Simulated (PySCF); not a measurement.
## C$_{7}$H$_{16}$O: NMR shielding calculation

System: C$_{7}$H$_{16}$O (n-PeOEt), SMILES CCCCCOCC.
Method: GIAO PBE0/pcSseg-1 NMR shielding, non-relativistic, IEF-PCM tetrahydrofuran (PySCF 2.14.0).

The geometry comes from this level: PBE0-D3(BJ)/def2-SVP. It belongs to a series of runs on one base structure; here: solvent tetrahydrofuran. Figures and captions count atoms from 1; the log counts them from 0 in places.

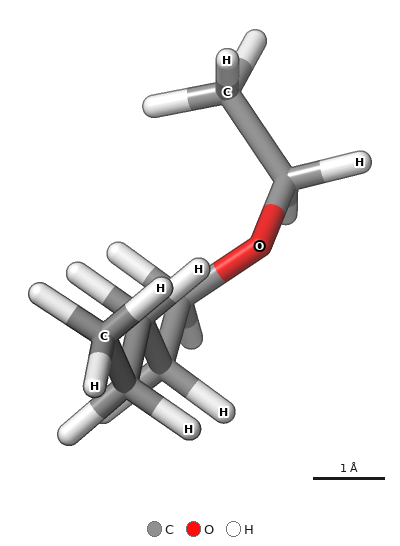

Fig. 1: The structure (stick view, seen at an oblique angle). Bond lengths as drawn: C–C 1.51 to 1.52 Å, C–H 1.10 to 1.11 Å and C–O 1.40 Å.

Input file:
```
{"job": {"kind": "nmr", "xc": "PBE0", "basis": "pcSseg-1", "solvent": "tetrahydrofuran", "pop": false}, "charge": 0, "multiplicity": 1}
C     -3.551258     0.825010     0.467425
C     -2.721915    -0.243325    -0.226747
C     -1.234380     0.076354    -0.261617
C     -0.398803    -0.984618    -0.962319
C      1.085869    -0.691192    -0.942002
O      1.525578    -0.674037     0.387484
C      2.892863    -0.425326     0.563520
C      3.272743     1.036994     0.411709
H     -3.225826     0.965391     1.510822
H     -4.620816     0.565560     0.484081
H     -3.453111     1.798749    -0.039342
H     -2.869736    -1.214350     0.278572
H     -3.089578    -0.386714    -1.258821
H     -0.854046     0.199912     0.766069
H     -1.079816     1.050947    -0.761135
H     -0.565183    -1.965051    -0.483261
H     -0.719974    -1.089950    -2.013157
H      1.639119    -1.463476    -1.516509
H      1.279778     0.279794    -1.442780
H      3.134300    -0.766458     1.583011
H      3.488701    -1.050160    -0.133877
H      2.675078     1.658800     1.095438
H      3.110357     1.404166    -0.612950
H      4.337023     1.184128     0.651648
```

The first line tells a small driver script what to run in PySCF; the rest is the geometry in Å.

Machine: 1 CPU thread, shared host.

Run as:
```bash
OMP_NUM_THREADS=1 python <driver script> task.json out
```

What the program printed:
```
coarse grid: 18608 points
cycle   1  E = -350.9885737086  dE =  5.917e-01  |g| = 6.219e-01  |ddm| = 4.005e+00
cycle   2  E = -350.9405688422  dE =  4.800e-02  |g| = 8.153e-01  |ddm| = 1.226e+00
cycle   3  E = -351.0723672994  dE = -1.318e-01  |g| = 8.839e-02  |ddm| = 7.579e-01
cycle   4  E = -351.0736132376  dE = -1.246e-03  |g| = 3.423e-02  |ddm| = 7.805e-02
cycle   5  E = -351.0738702375  dE = -2.570e-04  |g| = 4.126e-03  |ddm| = 2.819e-02
cycle   6  E = -351.0738734470  dE = -3.210e-06  |g| = 1.305e-03  |ddm| = 3.912e-03
final grid: 175616 points
cycle   7  E = -351.1338227578  dE = -4.958e-05  |g| = 1.267e-02  |ddm| = 3.163e-02
cycle   8  E = -351.1338013602  dE =  2.140e-05  |g| = 1.667e-02  |ddm| = 2.024e-02
cycle   9  E = -351.1338576803  dE = -5.632e-05  |g| = 1.546e-03  |ddm| = 1.154e-02
cycle  10  E = -351.1338581667  dE = -4.864e-07  |g| = 1.322e-04  |ddm| = 1.406e-03
cycle  11  E = -351.1338581699  dE = -3.237e-09  |g| = 5.147e-05  |ddm| = 1.621e-04
cycle  12  E = -351.1338581705  dE = -5.771e-10  |g| = 1.780e-05  |ddm| = 5.523e-05
```

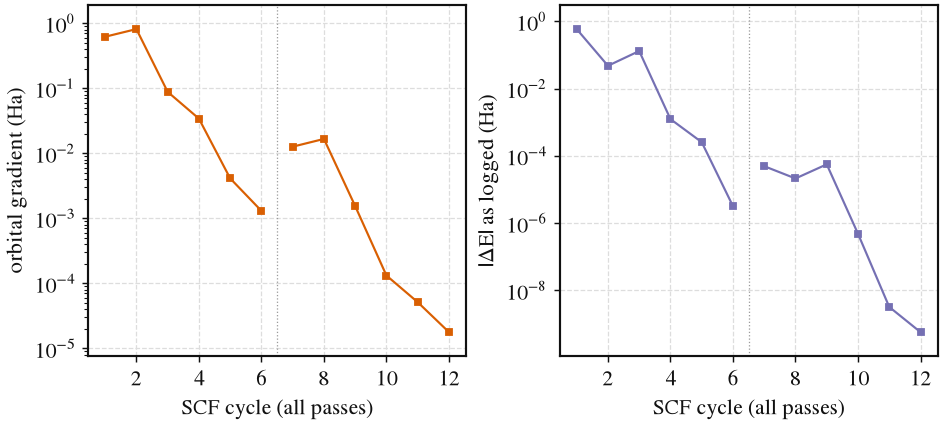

Fig. 2: Convergence of the self-consistent field: orbital gradient and size of the energy change against the SCF cycle. The dotted line marks the change from a coarse to the final integration grid. The first 6 cycles use a coarse grid, the final grid takes over at cycle 7, and the field converges after 12 cycles in all.

```
converged SCF energy = -351.1338581705

GIAO shielding tensors (ppm)
atom      isotropic    diamagn.    paramagn.     s11        s22        s33       span
  0 C      168.256     244.415     -76.159    156.440    161.770    186.557     30.117
  1 C      157.910     246.689     -88.779    146.144    155.505    172.082     25.938
  2 C      151.885     251.458     -99.572    129.596    154.049    172.010     42.414
  3 C      150.648     249.773     -99.125    137.623    148.235    166.086     28.462
  4 C      115.571     247.478    -131.908     82.223    111.804    152.685     70.462
  5 O      290.625     404.333    -113.709    264.721    278.367    328.786     64.065
  6 C      117.776     239.740    -121.964     86.127     98.932    168.268     82.142
  7 C      170.532     248.505     -77.973    150.524    175.848    185.223     34.698
  8 H       30.338      29.054       1.283     26.155     28.819     36.038      9.883
  9 H       30.065      25.338       4.727     25.427     27.230     37.537     12.110
 10 H       30.358      28.489       1.870     26.318     28.578     36.179      9.861
 11 H       30.112      30.950      -0.839     25.167     30.129     35.038      9.871
 12 H       30.081      30.290      -0.210     25.101     30.065     35.076      9.975
 13 H       29.751      35.516      -5.765     23.918     31.505     33.829      9.911
 14 H       30.434      34.869      -4.435     25.898     31.279     34.125      8.228
 15 H       29.779      32.936      -3.156     25.352     29.778     34.208      8.855
 16 H       29.967      32.123      -2.156     25.298     29.336     35.267      9.969
 17 H       28.125      31.191      -3.066     23.820     27.657     32.899      9.079
 18 H       27.730      33.760      -6.029     23.065     29.065     31.061      7.996
 19 H       27.403      28.680      -1.277     21.861     27.157     33.191     11.330
 20 H       27.930      28.161      -0.231     22.980     27.886     32.925      9.945
 21 H       30.300      30.888      -0.588     26.467     28.764     35.670      9.203
 22 H       29.577      30.344      -0.767     25.117     29.570     34.043      8.927
 23 H       30.439      25.945       4.494     26.484     27.286     37.548     11.064
```

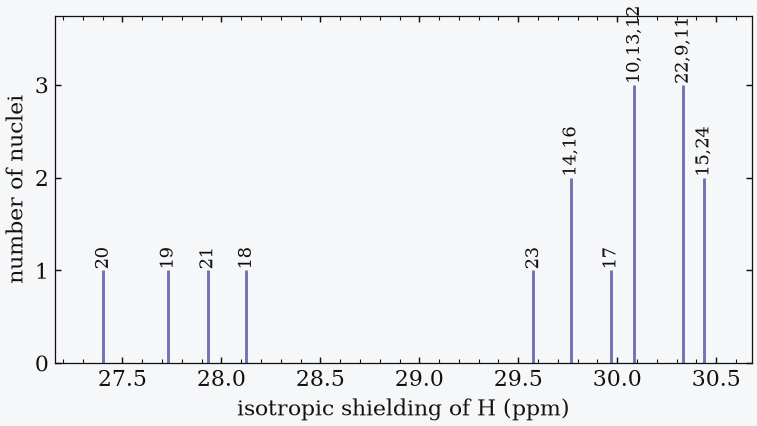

Fig. 3: Isotropic shieldings of the hydrogen nuclei in this fixed geometry, labelled by atom number; shielding grows to the right, so chemical shift grows to the left. The least shielded is H20 (27.4 ppm), the most shielded H24 (30.4 ppm).

Results in brief:

- outcome: converged
- total energy: −351.133858 hartree
- HOMO: −7.26 eV
- LUMO: 1.69 eV
- dipole moment: 1.55 D
- isotropic shielding, C: 115.6 to 170.5 ppm
- isotropic shielding, O: 290.6 ppm
- isotropic shielding, H: 27.4 to 30.4 ppm
- wall time: 35 s
- peak memory: 1.2 GiB

Hardware: one thread of Intel Xeon Platinum 8488C. The machine was shared with other jobs.
